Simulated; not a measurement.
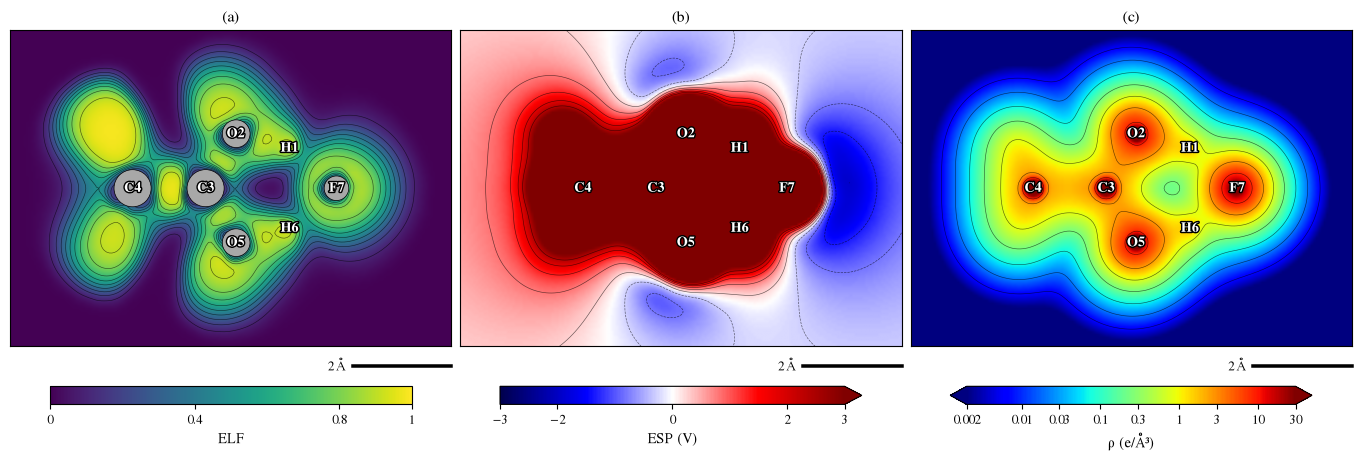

*C2H5O2···F. (a) ELF; (b) molecular electrostatic potential; (c) electron density on the plane of atoms C4, C3 and O5. Grey discs cover the atomic cores in the ELF map.*

A transition-state structure; geometry: PBE0-D4/def2-TZVP.

Level of theory: RKS PBE0-D4/def2-TZVPP.

The calculation's input:

```
crystal:
  periodic: [false, false, false]
  atoms:
    - {symbol: H, position_ang: [-1.661592, -0.599160, -0.594097]}
    - {symbol: O, position_ang: [-0.916444, -0.833809, 0.212961]}
    - {symbol: C, position_ang: [0.011213, 0.012713, 0.033065]}
    - {symbol: C, position_ang: [1.205853, -0.020247, 0.910531]}
    - {symbol: O, position_ang: [-0.050619, 0.873471, -0.896961]}
    - {symbol: H, position_ang: [-1.026337, 0.653808, -1.409168]}
    - {symbol: F, position_ang: [-2.100892, 0.034371, -1.581999]}
    - {symbol: H, position_ang: [1.603052, 0.984363, 1.043216]}
    - {symbol: H, position_ang: [1.971841, -0.624579, 0.416817]}
    - {symbol: H, position_ang: [0.963926, -0.481132, 1.865536]}
basis:
  gaussian: {orbitals: def2-TZVPP}
hamiltonian: {xc: pbe0, dispersion: d4}
output: {orbitals: {seedname: orbitals}}
```

Command:

```sh
dft run in.yaml --threads 4 --pin off --events-out ev --progress --plain --max-ram 9574MiB
```

Q: Describe what can be read from this map.

A: Atoms in the plane: H, O, C and F.
F7···H6 (1.25 Å): the density falls to about 0.93 e/Å³ on the way; the ELF peaks at about 0.85 between the atoms.
C–O (1.27 Å): ρ is about 3 e/Å³ halfway; the ELF peaks at about 0.90 between the atoms; a short, strongly polar bond.
C–C (1.48 Å): ρ at the midpoint is about 1.9 e/Å³; the ELF peaks at about 0.95 between the atoms, as expected for a shared electron pair.
O–H (1.12 Å): ρ is about 2.8 e/Å³ halfway; the ELF peaks at about 0.90 between the atoms.
The ELF also peaks beside O5 and O2, away from the bonds: lone-pair regions.
Outside the dense part of the complex the potential is most negative (−1.9 V) near F7.

Timing: the PBE0-D4/def2-TZVPP run behind this (10 atoms in its input) took 2 s of wall time on 4 threads of Arm Neoverse V1. The host was shared, and the program was a development build.
